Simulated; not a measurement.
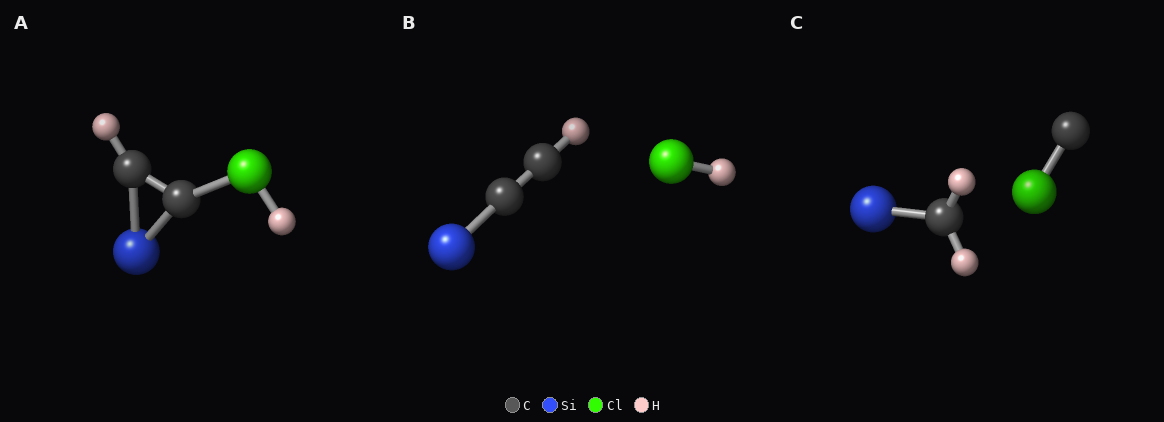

3 stationary structures of one formula. The species has charge +1 and is a spin singlet. Geometries: PBE0-D4/def2-TZVP. Electronic energies: r2SCAN-D4/def2-TZVPP, without zero-point energy. No frequency run is at hand to confirm each as a minimum.

Which is lowest in energy, and by how much?

B is lowest (C1); A lies 5.3 kcal/mol above it (Cs), C lies 86.0 kcal/mol above it (C1).

Time and hardware: 3 timed runs behind this (r2SCAN-D4/def2-TZVPP; inputs of 6 atoms) needed 3.1 to 5.5 s of wall time each, on 2 threads of Arm Neoverse V2. The hosts were shared with other jobs. The program was a development build.
